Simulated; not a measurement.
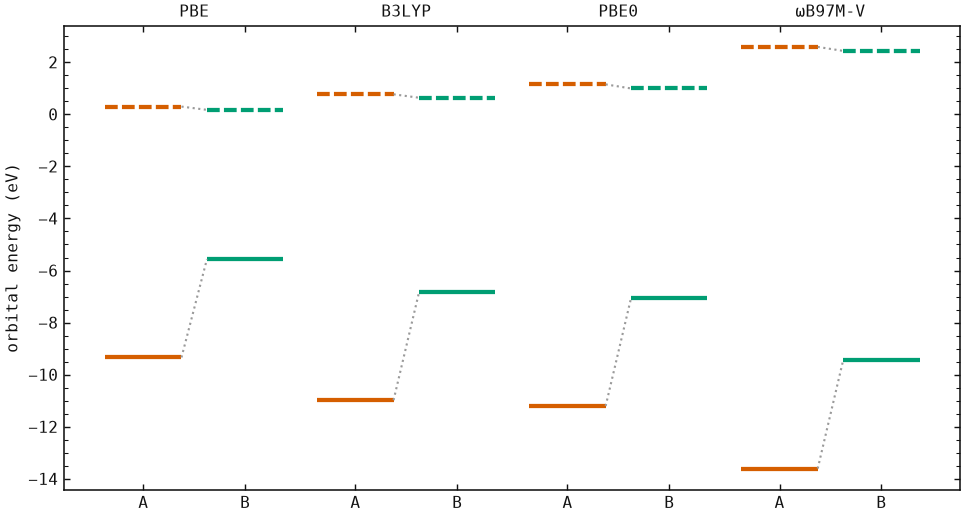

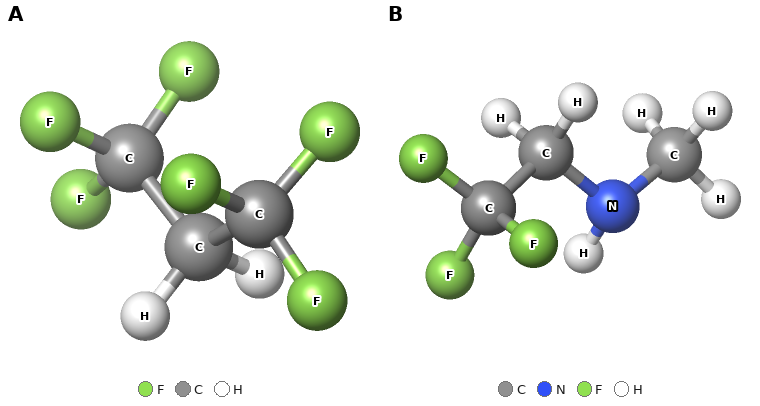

One change: A, C₃H₂F₆ (SMILES FC(F)(F)CC(F)(F)F), becomes B, C₃H₆F₃N (SMILES CNCC(F)(F)F). CF₃ (bound through C) on C is replaced by CH₄N (bound through N). HOMO (solid) and LUMO (dashed) computed in def2-TZVPP at PBE0-D4/def2-TZVP geometries, both minima by their frequencies, gas phase. Empty levels above zero depend strongly on the basis.

Q: What does the change do to HOMO and LUMO?

A: PBE: the HOMO rises by 3.78 eV, the LUMO falls by 0.13 eV, and the separation goes from 9.63 to 5.73 eV. B3LYP: the HOMO rises by 4.14 eV, the LUMO falls by 0.13 eV, and the separation goes from 11.75 to 7.47 eV. PBE0: the HOMO rises by 4.16 eV, the LUMO falls by 0.16 eV, and the separation goes from 12.35 to 8.04 eV. ωB97M-V: the HOMO rises by 4.17 eV, the LUMO falls by 0.15 eV, and the separation goes from 16.19 to 11.88 eV.

Q: Do the functionals agree on the effect?

A: They agree on the direction for both levels; the HOMO shift lies between 3.78 and 4.17 eV and the LUMO shift between −0.16 and −0.13 eV, while the separations themselves differ by up to 6.6 eV between functionals.

Caveats: one conformer of each flexible molecule.
